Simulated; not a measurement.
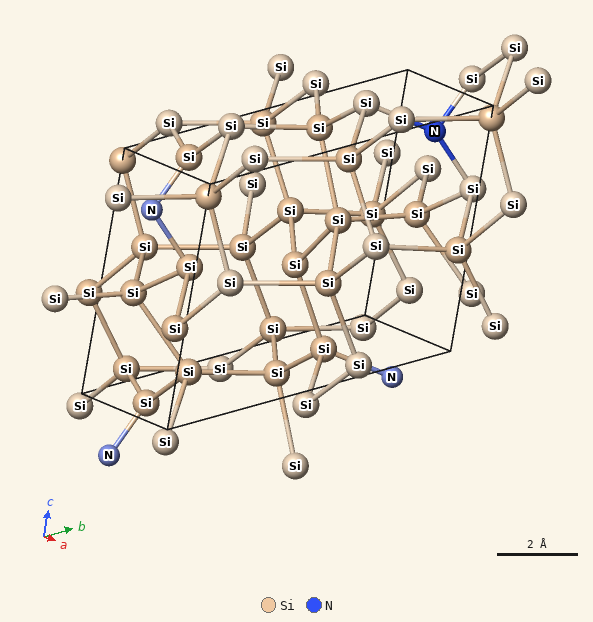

*The structure as given in the input (ball-and-stick view of the cell of the calculation, seen slightly off an axis; neighbours outside the cell are drawn fainter). An atom can appear more than once, as a periodic image.*

# Si16N: molecular dynamics (part 1 of 3)

The run: molecular dynamics of Si16N (defect cell, 17 atoms in the cell). Method and program: DFT PBE, scalar-relativistic, plane waves, PAW, PAW set soft_1, spin-polarised.

It belongs to a series of runs on one base structure; here: dynamics from the last frame of the run before.

Log
```
Warning: md: disabling space-group detection — thermal motion breaks the input geometry's symmetry, so no spatial operation reduces the k-mesh or symmetrises the density; time reversal is kept, so that k and −k are solved as one point where they differ and the mesh holds both, and exact exchange and, on two spinor components, a DFT+U term hold to it where the run has them: on two components no moment then forms, and a state that bears one, which a typed moment (crystal.atoms[].spin; refused beside efield: under a hybrid functional) reaches, can lie lower, under hf by electronvolts; crystal.symmetry.detect: false (a key that needs symmetry detection or time reversal refuses this as the deck is read) with time_reversal: false beside it drops time reversal too
Engine: dft, aarch64-unknown-linux-gnu
Pseudopotentials: kind: paw
Pseudopotential: Si, paw, valence charge 4, recommended cutoff 420 eV (normal), [file]
Pseudopotential: N, paw, valence charge 5, recommended cutoff 420 eV (normal), [file]
Functional definition: PBE
  parameter kappa = 0.804
  parameter beta = 0.06672455060314922
  exchange = pbe_x(kappa = kappa, mu = beta*pi^2/3)
  correlation = pbe_c(beta = beta)
Crystal: 17 atoms, lattice volume = 320.206 Å³
Basis set: ecut = 420 eV, 6231 PW (Γ), exchange–correlation on 108×108×108 points (8 copies of the dense FFT grid, shifted against one another)
Bands: 52, of which v1, the nominal top of the filled ones, is band 35 counted from 1 (34 counted from 0)
Symmetry: 1 space group operations
k-points: 8
Non-local potential: Si, projectors of the file, l = 0: 2, l = 1: 2, l = 2: 1
Non-local potential: N, projectors of the file, l = 0: 2, l = 1: 2, l = 2: 1
PAW form: soft (Blöchl's): semilocal exchange-correlation on the pseudo side does not see the compensation charge
PAW one-centre angular grid: Si, 110 points (default); XC on 64 Gauss nodes
PAW one-centre angular grid: N, 110 points (default); XC on 64 Gauss nodes
Initial density: superposition of atomic densities (chi_scale 0.1, normalization cell, long waves kept (reshape's long-wave potential 0.27 eV rms))
Starting moments: Σ|m| = 1 μB on 1 of 17 sites
Initial wavefunctions: pseudopotential atomic-orbital guess
Functional: x = pbe(κ = 0.804, μ = 0.2195149727645171), c = pbe(β = 0.06672455060314922)
SCF iter   1: F=—  HF=-10554.688372 eV  |F-HF|=—  |Δ(HF+E_count)|=         —  Δρ=2.85e-2 (↑2.64e-2 ↓2.85e-2)  dr2=1.02e1  dr2_m=3.11e-1  M=0.129 μB ∫|m|=0.354 μB  β_m=0.30  ethr=3.10e-3  ⟨swp⟩=9.6  Hψ=5039  notcnv=0  defer=32
preconditioner: auto → Resta (q_TF=auto, 2.112 Å⁻¹)  ε∞=5.3  [insulator: Δε(μ)=0.129 eV  Ē_g=8.304 eV  σ=0.050 eV  W_gap=0.56  n_scr=58 (ndim 8)  ℏωp=17.2 eV  f_vac=0.000  D(μ)=2.85/eV (n_scr^D=14)  ε∞_Penn≈5.3]
spin=Collinear: Resta preconditioning applied to the charge; magnetization (m = ρ↑ − ρ↓) channel mixes plain (no charge-response kernel on spin).
SCF iter   2: F=—  HF=-10553.373160 eV  |F-HF|=—  |Δ(HF+E_count)|=    1.32e0  Δρ=2.06e-2 (↑1.98e-2 ↓2.06e-2)  dr2=5.21e0  dr2_m=1.81e-1  M=0.124 μB ∫|m|=0.301 μB  β_m=0.30  ethr=3.10e-3  ⟨swp⟩=3.1  Hψ=1306  notcnv=0  defer=89
SCF iter   3: F=—  HF=-10552.166781 eV  |F-HF|=—  |Δ(HF+E_count)|=    1.21e0  Δρ=7.87e-3 (↑7.87e-3 ↓6.48e-3)  dr2=3.53e-1  dr2_m=1.09e-1  M=0.128 μB ∫|m|=0.247 μB  β_m=0.30  ethr=3.10e-3  ⟨swp⟩=3.9  Hψ=1632  notcnv=0  defer=89
SCF iter   4: F=—  HF=-10552.148897 eV  |F-HF|=—  |Δ(HF+E_count)|=   1.79e-2  Δρ=5.56e-3 (↑4.90e-3 ↓5.56e-3)  dr2=7.90e-2  dr2_m=6.67e-2  M=0.109 μB ∫|m|=0.207 μB  β_m=0.30  ethr=5.11e-4  ⟨swp⟩=3.4  Hψ=1349  notcnv=0  defer=116
SCF iter   5: F=—  HF=-10552.169005 eV  |F-HF|=—  |Δ(HF+E_count)|=   2.01e-2  Δρ=3.85e-3 (↑3.85e-3 ↓3.80e-3)  dr2=9.34e-3  dr2_m=4.06e-2  M=0.090 μB ∫|m|=0.174 μB  β_m=0.30  ethr=1.14e-4  ⟨swp⟩=2.2  Hψ=1249  notcnv=0  defer=116
SCF iter   6: F=—  HF=-10552.183456 eV  |F-HF|=—  |Δ(HF+E_count)|=   1.45e-2  Δρ=2.97e-3 (↑2.95e-3 ↓2.97e-3)  dr2=3.22e-3  dr2_m=2.50e-2  M=0.077 μB ∫|m|=0.147 μB  β_m=0.30  ethr=1.35e-5  ⟨swp⟩=2.0  Hψ=1150  notcnv=0  defer=116
SCF iter   7: F=—  HF=-10552.193066 eV  |F-HF|=—  |Δ(HF+E_count)|=   9.61e-3  Δρ=2.32e-3 (↑2.32e-3 ↓2.28e-3)  dr2=3.40e-4  dr2_m=1.55e-2  M=0.066 μB ∫|m|=0.125 μB  β_m=0.30  ethr=4.67e-6  ⟨swp⟩=2.0  Hψ=1272  notcnv=0  defer=116
Mixer restart at iter 7: flushing history
spin-set hold released at iteration 7 (site moments contracting): the magnetisation degrees of freedom join the quasi-Newton model from the next iteration; the mixer history was flushed
SCF iter   8: F=—  HF=-10552.197187 eV  |F-HF|=—  |Δ(HF+E_count)|=   4.12e-3  Δρ=1.83e-3 (↑1.82e-3 ↓1.83e-3)  dr2=1.50e-4  dr2_m=9.71e-3  M=0.057 μB ∫|m|=0.106 μB  β_m=0.57  ethr=4.93e-7  ⟨swp⟩=2.1  Hψ=1278  notcnv=0  defer=116
SCF iter   9: F=—  HF=-10552.204162 eV  |F-HF|=—  |Δ(HF+E_count)|=   6.97e-3  Δρ=3.91e-4 (↑3.91e-4 ↓2.29e-4)  dr2=1.07e-4  dr2_m=2.80e-4  M=0.019 μB ∫|m|=0.033 μB  β_m=0.69  ethr=2.17e-7  ⟨swp⟩=3.4  Hψ=1859  notcnv=0  defer=116
SCF iter  10: F=—  HF=-10552.204421 eV  |F-HF|=—  |Δ(HF+E_count)|=   2.60e-4  Δρ=1.40e-4 (↑7.91e-5 ↓1.40e-4)  dr2=6.95e-5  dr2_m=2.56e-5  M=0.010 μB ∫|m|=0.015 μB  β_m=0.71  ethr=1.55e-7  ⟨swp⟩=2.5  Hψ=1513  notcnv=0  defer=116
SCF iter  11: F=—  HF=-10552.204391 eV  |F-HF|=—  |Δ(HF+E_count)|=   3.00e-5  Δρ=5.11e-5 (↑5.11e-5 ↓4.01e-5)  dr2=2.85e-6  dr2_m=5.69e-6  M=0.007 μB ∫|m|=0.009 μB  β_m=0.85  ethr=1.01e-7  ⟨swp⟩=2.0  Hψ=1386  notcnv=0  defer=116
SCF iter  12: F=—  HF=-10552.204403 eV  |F-HF|=—  |Δ(HF+E_count)|=   1.17e-5  Δρ=1.05e-5 (↑1.05e-5 ↓1.01e-5)  dr2=5.15e-8  dr2_m=3.06e-7  M=0.003 μB ∫|m|=0.004 μB  β_m=0.93  ethr=1.45e-10  ⟨swp⟩=3.7  Hψ=3716  notcnv=0
iter 13 did not close the SCF: its close was put off for a magnetic moment that had not settled (scf_convergence_deferred on its scf_iter line)
SCF iter  13: F=-10552.204404 eV  HF=-10552.204404 eV  |F-HF|=6.61e-8  |Δ(HF+E_count)|=   1.01e-6  Δρ=3.63e-6 (↑3.63e-6 ↓3.19e-6)  dr2=2.47e-8  dr2_m=3.28e-8  M=0.002 μB ∫|m|=0.002 μB  β_m=0.96  ethr=7.47e-11  ⟨swp⟩=5.0  Hψ=2967  notcnv=0
iter 14 did not close the SCF: its close was put off for a magnetic moment that had not settled (scf_convergence_deferred on its scf_iter line)
SCF iter  14: F=-10552.204404 eV  HF=-10552.204404 eV  |F-HF|=2.63e-8  |Δ(HF+E_count)|=   1.73e-7  Δρ=1.84e-6 (↑1.66e-6 ↓1.84e-6)  dr2=1.98e-9  dr2_m=8.87e-9  M=0.001 μB ∫|m|=0.001 μB  β_m=0.98  ethr=3.58e-11  ⟨swp⟩=1.9  Hψ=3049  notcnv=0
iter 15 did not close the SCF: its close was put off for a magnetic moment that had not settled (scf_convergence_deferred on its scf_iter line)
SCF iter  15: F=-10552.204404 eV  HF=-10552.204404 eV  |F-HF|=6.67e-9  |Δ(HF+E_count)|=   7.48e-8  Δρ=8.79e-7 (↑8.79e-7 ↓8.40e-7)  dr2=3.97e-10  dr2_m=2.14e-9  M=0.000 μB ∫|m|=0.001 μB  β_m=0.99  ethr=2.86e-12  ⟨swp⟩=1.0  Hψ=2864  notcnv=0
iter 16 did not close the SCF: its close was put off for a magnetic moment that had not settled (scf_convergence_deferred on its scf_iter line)
SCF iter  16: F=-10552.204404 eV  HF=-10552.204404 eV  |F-HF|=4.20e-10  |Δ(HF+E_count)|=   2.27e-8  Δρ=2.47e-7 (↑2.43e-7 ↓2.47e-7)  dr2=1.61e-10  dr2_m=1.64e-10  M=0.000 μB ∫|m|=0.000 μB  β_m=1.00  ethr=1.00e-12  ⟨swp⟩=1.0  Hψ=2783  notcnv=0
SCF iter  17: F=-10552.204404 eV  HF=-10552.204404 eV  |F-HF|=5.09e-11  |Δ(HF+E_count)|=   1.32e-9  Δρ=8.56e-8 (↑8.56e-8 ↓8.36e-8)  dr2=1.66e-11  dr2_m=1.92e-11  M=0.000 μB ∫|m|=0.000 μB  ethr=1.00e-12  ⟨swp⟩=1.0  Hψ=2237  notcnv=0
WARN: the starting moments were not kept: the SCF closed with an absolute magnetisation of 2.6e-5 μB, where they sum to 1 μB in size (1 site). That is at most 0.1 of that sum. Measured as dr2_m measures the in/out step, that magnetisation stands 2.4e-11 eV from none, at or under the dr2_threshold of 1.0e-7 eV: it is no larger than a step whose dr2_m would equal this threshold. The system may hold no moment; this SCF shows only that its start led to no more than that. To try another start: raise the starting moments (crystal.atoms[].spin, magnetization.per_species, magnetization.initial_magnetization, or on a non-collinear deck that types none of these the spinor_matrix: blocks that start its atoms; where the total moment is fixed, keep their sum and leave initial_magnetization as it is; typed ones take the place of any that the run laid by itself, positive ones on a crystal's lanthanoids without a Hubbard term where scf.initial_density.shell_occupations: [] is typed) or, if the notice of its spin-set hold's release reads "site moments contracting" or "site moments show no strong build", lengthen the hold (scf.mixing.spin_hold: { on: { confirm: 4 } }). Each may lead to a state that holds a moment. A second SCF, from the converged charge density, with the starting moments and any scf.initial_density.shell_occupations laid on it anew, would have followed, and was not run: the deck does not ask for one (magnetization.retry_lost_moments is false, the default). To let it run, set magnetization.retry_lost_moments: true and run the deck again, where that key's refused combinations let it; where memory then withholds it, that run's warning says so.
SCF 1 converged in 17 iterations: F = -10552.204404 eV  dr2 = 1.66e-11
  greatest PAW one-centre occupation: 0.806 electrons in one spin orbital (limit 2), on the N atom at site 16 (counted from 0), in its partial waves of l = 0
md step     0: t =     0.00 fs  T =  1185.9 K  F+E_penalty+E_count = -10552.20440441 eV  E_kin = 2.605882 eV  (17 SCF iters)
Initial density: handed on by an earlier stage of this run
Starting moments: Σ|m| = 1 μB on 1 of 17 sites; this step starts from the density that it was given
Initial wavefunctions: those handed on with the density
iter 1 solved again at ethr=5.44e-6 eV; its pass at ethr=3.10e-3 eV (dr2=3.75e-3 eV) is discarded
SCF iter   1: F=—  HF=-10552.167239 eV  |F-HF|=—  |Δ(HF+E_count)|=         —  Δρ=7.41e-4 (↑5.83e-4 ↓7.41e-4)  dr2=5.21e-3  dr2_m=2.63e-4  M=0.000 μB ∫|m|=0.005 μB  β_m=0.30  ethr=5.44e-6  ⟨swp⟩=3.8  Hψ=4268  notcnv=0
eigensolver tolerance schedule calibrated: the retry pair's looser diagonalisation under-reported the residual by θ = 0.28 (0.10/decade); ethr = c·dr2/N_el runs at the constant in force after the calibration composes with the one it found (an armed cap, an earlier calibration), c = 9.7e-2
[...]
preconditioner: auto → Kerker (q_TF=auto, 2.112 Å⁻¹)  [metal: Δε(μ)=0.033 eV  Ē_g=8.183 eV  σ=0.050 eV  W_gap=0.16  n_scr=58 (ndim 8)  ℏωp=17.2 eV  f_vac=0.000  D(μ)=4.97/eV (n_scr^D=26)]
spin=Collinear: Kerker preconditioning applied to the charge; magnetization (m = ρ↑ − ρ↓) channel mixes plain (no charge-response kernel on spin).
the starting moments were not kept: the SCF closed with an absolute magnetisation of 5.5e-5 μB, where they sum to 1 μB in size (1 site). That is at most 0.1 of that sum. Measured as dr2_m measures the in/out step, that magnetisation stands 1.2e-10 eV from none, at or under the dr2_threshold of 1.0e-7 eV: it is no larger than a step whose dr2_m would equal this threshold.
  greatest PAW one-centre occupation: 0.807 electrons in one spin orbital (limit 2), on the N atom at site 16 (counted from 0), in its partial waves of l = 0
md step     1: t =     1.00 fs  T =  1182.2 K  F+E_penalty+E_count = -10552.16609178 eV  E_kin = 2.597703 eV  (8 SCF iters)
[... from here on the SCF iterations and repeated set-up lines of each step are left out, up to the last step ...]
md step     2: t =     2.00 fs  T =  1140.9 K  F+E_penalty+E_count = -10552.12017648 eV  E_kin = 2.506983 eV  (8 SCF iters)
md step     3: t =     3.00 fs  T =  1121.7 K  F+E_penalty+E_count = -10552.07231130 eV  E_kin = 2.464903 eV  (8 SCF iters)
md step     4: t =     4.00 fs  T =  1050.7 K  F+E_penalty+E_count = -10552.02603906 eV  E_kin = 2.308846 eV  (7 SCF iters)
md step     5: t =     5.00 fs  T =   965.4 K  F+E_penalty+E_count = -10551.98232364 eV  E_kin = 2.121300 eV  (7 SCF iters)
md step     6: t =     6.00 fs  T =   978.6 K  F+E_penalty+E_count = -10551.93947156 eV  E_kin = 2.150415 eV  (7 SCF iters)
md step     7: t =     7.00 fs  T =   951.1 K  F+E_penalty+E_count = -10551.90350955 eV  E_kin = 2.089914 eV  (7 SCF iters)
md step     8: t =     8.00 fs  T =   896.5 K  F+E_penalty+E_count = -10551.86791153 eV  E_kin = 1.970092 eV  (7 SCF iters)
md step     9: t =     9.00 fs  T =   894.8 K  F+E_penalty+E_count = -10551.82444339 eV  E_kin = 1.966239 eV  (7 SCF iters)
md step    10: t =    10.00 fs  T =   886.3 K  F+E_penalty+E_count = -10551.78136218 eV  E_kin = 1.947656 eV  (7 SCF iters)
md step    11: t =    11.00 fs  T =   861.0 K  F+E_penalty+E_count = -10551.73975279 eV  E_kin = 1.891906 eV  (7 SCF iters)
md step    12: t =    12.00 fs  T =   882.5 K  F+E_penalty+E_count = -10551.70074033 eV  E_kin = 1.939118 eV  (7 SCF iters)
md step    13: t =    13.00 fs  T =   836.2 K  F+E_penalty+E_count = -10551.66788195 eV  E_kin = 1.837562 eV  (7 SCF iters)
md step    14: t =    14.00 fs  T =   802.6 K  F+E_penalty+E_count = -10551.64060385 eV  E_kin = 1.763698 eV  (7 SCF iters)
md step    15: t =    15.00 fs  T =   781.3 K  F+E_penalty+E_count = -10551.61856614 eV  E_kin = 1.716920 eV  (7 SCF iters)
md step    16: t =    16.00 fs  T =   793.3 K  F+E_penalty+E_count = -10551.60778505 eV  E_kin = 1.743128 eV  (7 SCF iters)
md step    17: t =    17.00 fs  T =   760.5 K  F+E_penalty+E_count = -10551.60873092 eV  E_kin = 1.671156 eV  (7 SCF iters)
md step    18: t =    18.00 fs  T =   744.9 K  F+E_penalty+E_count = -10551.61958470 eV  E_kin = 1.636894 eV  (7 SCF iters)
md step    19: t =    19.00 fs  T =   784.1 K  F+E_penalty+E_count = -10551.64011339 eV  E_kin = 1.723002 eV  (7 SCF iters)
md step    20: t =    20.00 fs  T =   780.6 K  F+E_penalty+E_count = -10551.66792512 eV  E_kin = 1.715206 eV  (7 SCF iters)
md step    21: t =    21.00 fs  T =   822.7 K  F+E_penalty+E_count = -10551.70656636 eV  E_kin = 1.807856 eV  (7 SCF iters)
md step    22: t =    22.00 fs  T =   841.7 K  F+E_penalty+E_count = -10551.75677658 eV  E_kin = 1.849639 eV  (7 SCF iters)
md step    23: t =    23.00 fs  T =   933.7 K  F+E_penalty+E_count = -10551.81108455 eV  E_kin = 2.051718 eV  (7 SCF iters)
md step    24: t =    24.00 fs  T =   922.7 K  F+E_penalty+E_count = -10551.86654166 eV  E_kin = 2.027548 eV  (7 SCF iters)
md step    25: t =    25.00 fs  T =   949.9 K  F+E_penalty+E_count = -10551.92317387 eV  E_kin = 2.087400 eV  (7 SCF iters)
md step    26: t =    26.00 fs  T =  1007.2 K  F+E_penalty+E_count = -10551.97472345 eV  E_kin = 2.213285 eV  (7 SCF iters)
md step    27: t =    27.00 fs  T =  1016.9 K  F+E_penalty+E_count = -10552.01682557 eV  E_kin = 2.234654 eV  (7 SCF iters)
md step    28: t =    28.00 fs  T =  1025.0 K  F+E_penalty+E_count = -10552.04985689 eV  E_kin = 2.252378 eV  (8 SCF iters)
md step    29: t =    29.00 fs  T =  1072.0 K  F+E_penalty+E_count = -10552.07784589 eV  E_kin = 2.355717 eV  (8 SCF iters)
md step    30: t =    30.00 fs  T =  1090.4 K  F+E_penalty+E_count = -10552.09976277 eV  E_kin = 2.396168 eV  (7 SCF iters)
md step    31: t =    31.00 fs  T =  1087.9 K  F+E_penalty+E_count = -10552.11519747 eV  E_kin = 2.390520 eV  (7 SCF iters)
md step    32: t =    32.00 fs  T =  1095.6 K  F+E_penalty+E_count = -10552.12754893 eV  E_kin = 2.407500 eV  (7 SCF iters)
md step    33: t =    33.00 fs  T =  1046.7 K  F+E_penalty+E_count = -10552.13547270 eV  E_kin = 2.300096 eV  (7 SCF iters)
md step    34: t =    34.00 fs  T =  1075.5 K  F+E_penalty+E_count = -10552.13926070 eV  E_kin = 2.363331 eV  (7 SCF iters)
md step    35: t =    35.00 fs  T =  1057.1 K  F+E_penalty+E_count = -10552.13794009 eV  E_kin = 2.322878 eV  (7 SCF iters)
md step    36: t =    36.00 fs  T =  1085.5 K  F+E_penalty+E_count = -10552.13326340 eV  E_kin = 2.385228 eV  (8 SCF iters)
md step    37: t =    37.00 fs  T =  1074.6 K  F+E_penalty+E_count = -10552.12386661 eV  E_kin = 2.361354 eV  (8 SCF iters)
md step    38: t =    38.00 fs  T =  1055.9 K  F+E_penalty+E_count = -10552.11101733 eV  E_kin = 2.320152 eV  (8 SCF iters)
md step    39: t =    39.00 fs  T =  1048.4 K  F+E_penalty+E_count = -10552.09981499 eV  E_kin = 2.303790 eV  (9 SCF iters)
md step    40: t =    40.00 fs  T =   982.1 K  F+E_penalty+E_count = -10552.09220333 eV  E_kin = 2.158128 eV  (9 SCF iters)
md step    41: t =    41.00 fs  T =  1020.9 K  F+E_penalty+E_count = -10552.08633570 eV  E_kin = 2.243253 eV  (9 SCF iters)
md step    42: t =    42.00 fs  T =  1069.8 K  F+E_penalty+E_count = -10552.08080204 eV  E_kin = 2.350843 eV  (10 SCF iters)
md step    43: t =    43.00 fs  T =  1042.4 K  F+E_penalty+E_count = -10552.07611159 eV  E_kin = 2.290550 eV  (10 SCF iters)
md step    44: t =    44.00 fs  T =  1023.5 K  F+E_penalty+E_count = -10552.06945328 eV  E_kin = 2.249110 eV  (10 SCF iters)
md step    45: t =    45.00 fs  T =  1085.6 K  F+E_penalty+E_count = -10552.06106315 eV  E_kin = 2.385593 eV  (11 SCF iters)
preconditioner: auto → Kerker (q_TF=auto,
[...]
SCF iter   1: F=—  HF=-10551.105180 eV  |F-HF|=—  |Δ(HF+E_count)|=         —  Δρ=6.66e-4 (↑6.34e-4 ↓6.66e-4)  dr2=3.98e-3  dr2_m=3.02e-4  M=0.000 μB ∫|m|=0.005 μB  β_m=0.30  ethr=4.65e-6  ⟨swp⟩=4.2  Hψ=4037  notcnv=0  defer=4
preconditioner: auto → Kerker (q_TF=auto, 2.112 Å⁻¹)  [metal: Δε(μ)=0.068 eV  Ē_g=8.007 eV  σ=0.050 eV  W_gap=0.33  n_scr=58 (ndim 8)  ℏωp=17.2 eV  f_vac=0.000  D(μ)=2.89/eV (n_scr^D=14)]
spin=Collinear: Kerker preconditioning applied to the charge; magnetization (m = ρ↑ − ρ↓) channel mixes plain (no charge-response kernel on spin).
SCF iter   2: F=—  HF=-10551.104890 eV  |F-HF|=—  |Δ(HF+E_count)|=   2.90e-4  Δρ=4.91e-4 (↑4.71e-4 ↓4.91e-4)  dr2=2.18e-3  dr2_m=1.68e-4  M=0.000 μB ∫|m|=0.004 μB  β_m=0.65  ethr=4.65e-6  ⟨swp⟩=1.4  Hψ=838  notcnv=0  defer=2
SCF iter   3: F=—  HF=-10551.104611 eV  |F-HF|=—  |Δ(HF+E_count)|=   2.79e-4  Δρ=6.05e-5 (↑6.05e-5 ↓6.04e-5)  dr2=4.35e-5  dr2_m=7.07e-7  M=0.000 μB ∫|m|=0.000 μB  β_m=0.62  ethr=3.16e-6  ⟨swp⟩=2.4  Hψ=1360  notcnv=0
SCF iter   4: F=—  HF=-10551.104574 eV  |F-HF|=—  |Δ(HF+E_count)|=   3.66e-5  Δρ=2.43e-5 (↑2.43e-5 ↓2.21e-5)  dr2=8.13e-6  dr2_m=1.83e-7  M=0.000 μB ∫|m|=0.000 μB  β_m=0.78  ethr=6.30e-8  ⟨swp⟩=2.0  Hψ=1369  notcnv=0
SCF iter   5: F=—  HF=-10551.104574 eV  |F-HF|=—  |Δ(HF+E_count)|=   1.92e-7  Δρ=7.38e-6 (↑7.38e-6 ↓6.73e-6)  dr2=9.19e-7  dr2_m=1.21e-8  M=0.000 μB ∫|m|=0.000 μB  β_m=0.86  ethr=1.18e-8  ⟨swp⟩=2.1  Hψ=1394  notcnv=0
SCF iter   6: F=—  HF=-10551.104574 eV  |F-HF|=—  |Δ(HF+E_count)|=   1.26e-7  Δρ=1.84e-6 (↑1.84e-6 ↓1.81e-6)  dr2=1.08e-7  dr2_m=1.97e-10  M=0.000 μB ∫|m|=0.000 μB  β_m=0.93  ethr=1.33e-9  ⟨swp⟩=2.0  Hψ=1398  notcnv=0
SCF iter   7: F=-10551.104574 eV  HF=-10551.104574 eV  |F-HF|=1.00e-10  |Δ(HF+E_count)|=   1.56e-8  Δρ=3.83e-7 (↑3.83e-7 ↓3.80e-7)  dr2=4.19e-9  dr2_m=7.52e-12  M=0.000 μB ∫|m|=0.000 μB  ethr=1.45e-10  ⟨swp⟩=4.0  Hψ=2318  notcnv=0
the starting moments were not kept: the SCF closed with an absolute magnetisation of 1.0e-5 μB, where they sum to 1 μB in size (1 site). That is at most 0.1 of that sum. Measured as dr2_m measures the in/out step, that magnetisation stands 4.6e-12 eV from none, at or under the dr2_threshold of 1.0e-7 eV: it is no larger than a step whose dr2_m would equal this threshold.
SCF 81 converged in 7 iterations: F = -10551.104574 eV  dr2 = 4.19e-9
md step    80: t =    80.00 fs  T =  1324.6 K  F+E_penalty+E_count = -10551.10457440 eV  E_kin = 2.910762 eV  (7 SCF iters)
```

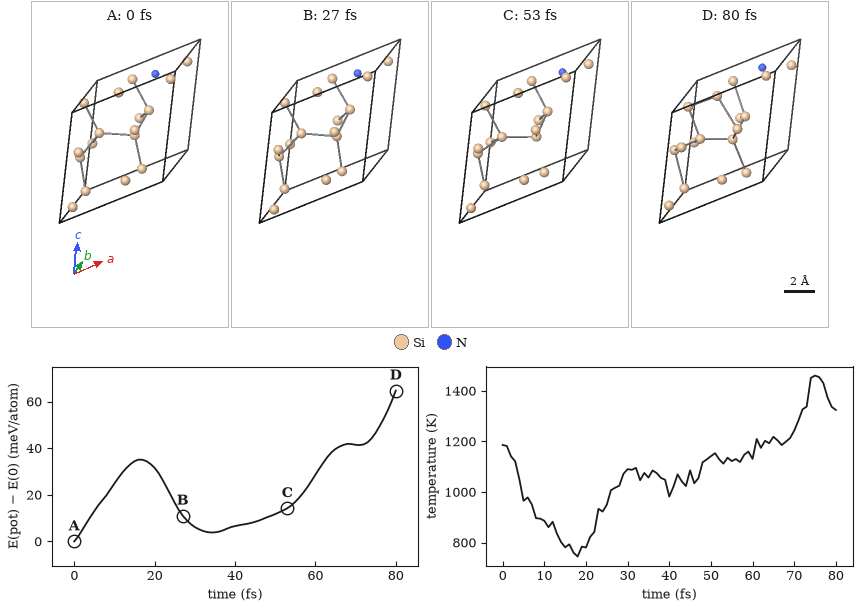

*Frames of the molecular dynamics (ball-and-stick, reduced simulation cell, seen slightly off an axis) above the curves, on which the letters mark them.*

The trajectory kept here has 81 frames over 80 fs. The temperature starts at 1186 K, ranges from 745 to 1461 K and averages 1192 K over the second half. The potential energy ends 64.7 meV/atom above its first value. With the common drift removed, the root-mean-square displacement is 0.43 Å, and N17 has moved furthest (0.69 Å).

The PBE dynamics run behind this (17 atoms in its input) needed 23 min (wall time) on one thread of Arm Neoverse V2, with a peak memory of 0.66 GiB. The command was `dft run input.yaml --threads 1 --pin off --max-ram 3072MiB --backend cpu --events-out ev --progress --plain --runs-dir out`. The host was shared, so the time is rough. The program was a development build.
